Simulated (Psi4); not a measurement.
**CAM-B3LYP/def2-TZVP (density fitting) run of C7H12 (SMILES CC1=CCCCC1)**

What is the vertical ionisation energy of C7H12 at CAM-B3LYP/def2-TZVP (density fitting)? 

Program for the calculation: Psi4 1.11.

## (1) The system as given

C7H12 has 19 atoms, charge 0, and is taken as a singlet. SMILES: `CC1=CCCCC1`. The coordinates come from a PBE0-D4/def2-TZVP relaxation. This is one conformer, not always the lowest.

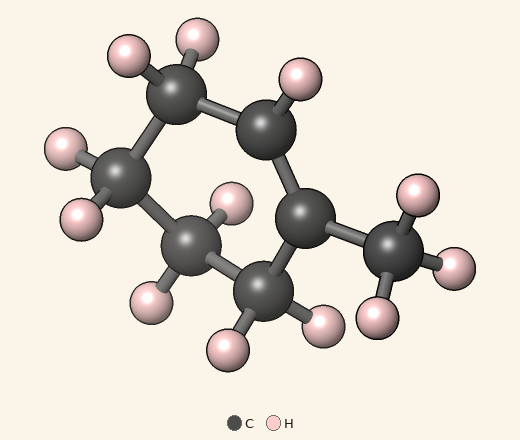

The structure, seen from a chosen angle (carbon dark grey, hydrogen pink).

## (2) A single-point energy at CAM-B3LYP/def2-TZVP (density fitting)

Contents of job.json:

```json
{
 "schema_name": "qcschema_input",
 "schema_version": 1,
 "molecule": {
  "schema_name": "qcschema_molecule",
  "schema_version": 2,
  "symbols": ["C", "C", "C", "C", "C", "C", "C", "H", "H", "H", "H", "H", "H", "H", "H", "H", "H", "H", "H"],
  "geometry": [4.54040717, 1.18155126, -0.2518816, 1.77713624, 0.60983352, -0.17383591, 0.03352374, 2.31249565, -0.80358714, -2.75573092, 1.86073773, -0.68302261, -3.40575891, -0.49720584, 0.82894726, -1.67100922, -2.66661143, 0.10030666, 1.06892358, -2.00745606, 0.66695994, 5.52211989, -0.07402057, -1.5731781, 4.90145824, 3.13084155, -0.81961201, 5.4095867, 0.87713528, 1.60296019, 0.65080278, 4.16707287, -1.44074609, -3.51524964, 1.69956298, -2.60912596, -3.68857532, 3.51662914, 0.13774214, -3.1767052, -0.09767994, 2.84881882, -5.38655093, -1.01109796, 0.54180338, -1.87657363, -3.04557711, -1.92597107, -2.20625525, -4.4014745, 1.0874429, 1.44131301, -2.18047939, 2.70308315, 2.33711878, -3.37420048, -0.23704725],
  "molecular_charge": 0,
  "molecular_multiplicity": 1,
  "fix_symmetry": "c1"
 },
 "driver": "energy",
 "model": {
  "method": "cam-b3lyp",
  "basis": "def2-TZVP"
 },
 "keywords": {
  "reference": "rks",
  "puream": true,
  "e_convergence": 1e-09,
  "d_convergence": 1e-08,
  "scf_type": "df",
  "dft_radial_points": 99,
  "dft_spherical_points": 590
 }
}
```

On the command line:

```
$ psi4 --qcschema job.json -n 1 --memory 2200MB
```

stdout:

```text
[...]
  Running in c1 symmetry.
[...]
  Nuclear repulsion =  308.008287542267283
[...]
  Multiplicity = 1
[...]
  Nalpha       = 27
  Nbeta        = 27
[...]
    Number of basis functions: 289
[...]
   @DF-RKS iter   1:  -273.30639175006195    2.41481e-01   3.68763e-03 ADIIS/DIIS
[...]
   @DF-RKS iter  11:  -273.89722356132114   -9.91918e-11   7.58405e-09 DIIS
[...]
    Orbital Energies [Eh]
    ---------------------
    Doubly Occupied:
       1A    -10.239131     2A    -10.236096     3A    -10.234832
       4A    -10.232982     5A    -10.232250     6A    -10.231495
       7A    -10.226167     8A     -0.922516     9A     -0.847878
      10A     -0.820534    11A     -0.755936    12A     -0.693661
      13A     -0.661189    14A     -0.577070    15A     -0.547688
      16A     -0.513625    17A     -0.497730    18A     -0.495515
      19A     -0.474028    20A     -0.457444    21A     -0.438249
      22A     -0.432313    23A     -0.424677    24A     -0.386989
      25A     -0.376050    26A     -0.362881    27A     -0.289024
[...]
  @DF-RKS Final Energy:  -273.89722356132114
   => Energetics <=
    Nuclear Repulsion Energy =            308.0082875422672828
    One-Electron Energy =                -977.8473128218554393
    Two-Electron Energy =                 426.4529004579679281
    DFT Exchange-Correlation Energy =     -30.5110987397008557
    Empirical Dispersion Energy =           0.0000000000000000
    VV10 Nonlocal Energy =                  0.0000000000000000
    Total Energy =                       -273.8972235613211410
[...]
 Multipole Moments:
 ------------------------------------------------------------------------------------
     Multipole            Electronic (a.u.)      Nuclear  (a.u.)        Total (a.u.)
 ------------------------------------------------------------------------------------
 L = 1.  Multiply by 2.5417464519 to convert [e a0] to [Debye]
 Dipole X            :         -0.5006209            0.4855374           -0.0150835
 Dipole Y            :          0.8333351           -0.9337871           -0.1004520
 Dipole Z            :         -0.3339605            0.3721079            0.0381474
 Magnitude           :                                                    0.1085050
[...]
```

The result, in JSON:

```text
{
 "driver": "energy",
 "model": {
  "method": "cam-b3lyp",
  "basis": "def2-TZVP"
 },
 "success": true,
 "return_result": -273.89722356132114,
 "properties": {
  "calcinfo_nbasis": 289,
  "calcinfo_nmo": 289,
  "calcinfo_nalpha": 27,
  "calcinfo_nbeta": 27,
  "calcinfo_natom": 19,
  "nuclear_repulsion_energy": 308.0082875422673,
  "return_energy": -273.89722356132114,
  "scf_one_electron_energy": -977.8473128218554,
  "scf_two_electron_energy": 426.4529004579679,
  "scf_xc_energy": -30.511098739700856,
  "scf_dipole_moment": [-0.015083473102363465, -0.10045201500463508, 0.038147362406469654],
  "scf_total_energy": -273.89722356132114,
  "scf_iterations": 11
 }
}
```

It took 2.1 min on 1 thread of AMD EPYC 9B14 (Zen 4), shared host; peak memory 2 GiB.

## (3) The doublet cation: energy and forces at UCAM-B3LYP/def2-TZVP (density fitting)

Contents of run.py:

```python
import psi4

psi4.set_memory(2200000000)
psi4.set_num_threads(1)
psi4.set_output_file('output.dat', False)

mol = psi4.geometry("""
1 2
C      4.54040717     1.18155126    -0.25188160
C      1.77713624     0.60983352    -0.17383591
C      0.03352374     2.31249565    -0.80358714
C     -2.75573092     1.86073773    -0.68302261
C     -3.40575891    -0.49720584     0.82894726
C     -1.67100922    -2.66661143     0.10030666
C      1.06892358    -2.00745606     0.66695994
H      5.52211989    -0.07402057    -1.57317810
H      4.90145824     3.13084155    -0.81961201
H      5.40958670     0.87713528     1.60296019
H      0.65080278     4.16707287    -1.44074609
H     -3.51524964     1.69956298    -2.60912596
H     -3.68857532     3.51662914     0.13774214
H     -3.17670520    -0.09767994     2.84881882
H     -5.38655093    -1.01109796     0.54180338
H     -1.87657363    -3.04557711    -1.92597107
H     -2.20625525    -4.40147450     1.08744290
H      1.44131301    -2.18047939     2.70308315
H      2.33711878    -3.37420048    -0.23704725
units au
symmetry c1
""")

psi4.set_options({
    'basis': 'def2-TZVP',
    'reference': 'uks',
    'puream': True,
    'e_convergence': 1e-09,
    'd_convergence': 1e-08,
    'scf_type': 'df',
    'dft_radial_points': 99,
    'dft_spherical_points': 590,
    'maxiter': 100,
})

result = psi4.gradient("CAM-B3LYP", molecule=mol)
print('gradient / Eh bohr^-1')
print(result.np.round(6))
for k, v in sorted(psi4.core.scalar_variables().items()):
    print(f'{k:45s} {v:18.10f}')
```

On the command line:

```
$ python run.py
```

output.dat (excerpt; [...] marks lines left out):

```text
[...]
  Running in c1 symmetry.
[...]
  Nuclear repulsion =  308.008287542267283
[...]
  Multiplicity = 2
[...]
  Nalpha       = 27
  Nbeta        = 26
[...]
    Number of basis functions: 289
[...]
   @DF-UKS iter   1:  -273.16877824711514    3.79094e-01   3.14740e-03 DIIS/ADIIS
[...]
   @DF-UKS iter  15:  -273.58208537399986   -1.08116e-10   8.95229e-09 DIIS
[...]
   @S^2 Observed:                7.525231434E-01
[...]
  @DF-UKS Final Energy:  -273.58208537399986
   => Energetics <=
    Nuclear Repulsion Energy =            308.0082875422672828
    One-Electron Energy =                -966.7509401957881892
    Two-Electron Energy =                 415.4890469328606741
    DFT Exchange-Correlation Energy =     -30.3284796533395706
    Empirical Dispersion Energy =           0.0000000000000000
    VV10 Nonlocal Energy =                  0.0000000000000000
    Total Energy =                       -273.5820853739998597
  UHF NO Occupations:
  HONO-2 :   25  A 1.9996789
  HONO-1 :   26  A 1.9996184
[...]
 Multipole Moments:
[...]
  -Total Gradient:
     Atom            X                  Y                   Z
    ------   -----------------  -----------------  -----------------
       1        0.010170067813    -0.011965531863     0.002770283278
       2       -0.070897096973     0.070472527700    -0.028312824795
       3        0.072064558383    -0.054587926821     0.022858899732
       4       -0.015141332505     0.003289625584    -0.013494576740
       5        0.002361086840     0.005563594333    -0.003795723253
       6        0.006069669977     0.002892516213     0.001887280087
       7        0.005272583011    -0.005878074899     0.011850426872
       8        0.002264648773     0.001810371287    -0.001436801163
       9       -0.000419182474     0.001869353658    -0.000420086825
      10        0.001859655525     0.002896184917     0.000699293565
      11        0.000045346330     0.000954034277     0.000789805132
      12       -0.003193914672    -0.003186809082     0.003548772503
[...]
```

The script printed:

```text
gradient / Eh bohr^-1
[[ 1.0170e-02 -1.1966e-02  2.7700e-03]
 [-7.0897e-02  7.0473e-02 -2.8313e-02]
 [ 7.2065e-02 -5.4588e-02  2.2859e-02]
 [-1.5141e-02  3.2900e-03 -1.3495e-02]
 [ 2.3610e-03  5.5640e-03 -3.7960e-03]
 [ 6.0700e-03  2.8930e-03  1.8870e-03]
 [ 5.2730e-03 -5.8780e-03  1.1850e-02]
 [ 2.2650e-03  1.8100e-03 -1.4370e-03]
 [-4.1900e-04  1.8690e-03 -4.2000e-04]
 [ 1.8600e-03  2.8960e-03  6.9900e-04]
 [ 4.5000e-05  9.5400e-04  7.9000e-04]
 [-3.1940e-03 -3.1870e-03  3.5490e-03]
 [-2.2940e-03 -3.6370e-03  5.1040e-03]
 [ 1.8960e-03 -3.0100e-04  1.7540e-03]
 [-3.2530e-03 -1.7580e-03 -3.1000e-05]
 [-3.5900e-04  1.3080e-03 -2.0160e-03]
 [-1.7160e-03 -2.8350e-03  1.4840e-03]
 [-2.1330e-03 -3.5900e-03 -1.3600e-04]
 [-2.5960e-03 -3.3160e-03 -3.1060e-03]]
CURRENT ENERGY                                   -273.5820853740
CURRENT REFERENCE ENERGY                         -273.5820853740
DD SOLVATION ENERGY                                 0.0000000000
DFT FUNCTIONAL TOTAL ENERGY                      -273.5820853740
DFT TOTAL ENERGY                                 -273.5820853740
DFT VV10 ENERGY                                     0.0000000000
DFT XC ENERGY                                     -30.3284796533
GRID ELECTRONS ALPHA                               26.9999989758
GRID ELECTRONS BETA                                25.9999983418
GRID ELECTRONS TOTAL                               52.9999973176
NUCLEAR REPULSION ENERGY                          308.0082875423
ONE-ELECTRON ENERGY                              -966.7509401958
PCM POLARIZATION ENERGY                             0.0000000000
PE ENERGY                                           0.0000000000
SCF ITERATION ENERGY                             -273.5820853740
SCF ITERATIONS                                     15.0000000000
SCF TOTAL ENERGY                                 -273.5820853740
TWO-ELECTRON ENERGY                               415.4890469329
XC GRID RADIAL POINTS                              99.0000000000
XC GRID SPHERICAL POINTS                          590.0000000000
XC GRID TOTAL POINTS                          1023427.0000000000
```

Wall time 5.5 min (1 thread of AMD EPYC 9B14 (Zen 4), shared host); peak memory 2 GiB.

## (4) Summary of results

At CAM-B3LYP/def2-TZVP (density fitting):

| quantity | value |
| --- | --- |
| singlet C7H12: total energy | -273.89722 Eh |
| singlet C7H12: dipole moment | 0.28 D |
| singlet C7H12: HOMO energy | -7.86 eV |
| singlet C7H12: LUMO energy | 1.74 eV |
| singlet C7H12: HOMO–LUMO gap | 9.60 eV |
| doublet cation: total energy | -273.58209 Eh |
| doublet cation: HOMO energy (highest over α and β) | -14.94 eV |
| doublet cation: LUMO energy (lowest over α and β) | -9.29 eV |
| doublet cation: ⟨S²⟩ | 0.753 |
| doublet cation: largest force on an atom | 5.343 eV/Å |
| vertical ionisation energy (to the doublet cation) | 8.575 eV |

In words: Removing an electron at fixed nuclei costs 8.58 eV (827 kJ/mol). −ε(HOMO) before ionisation, 7.86 eV, is 0.71 eV below this ionisation energy.
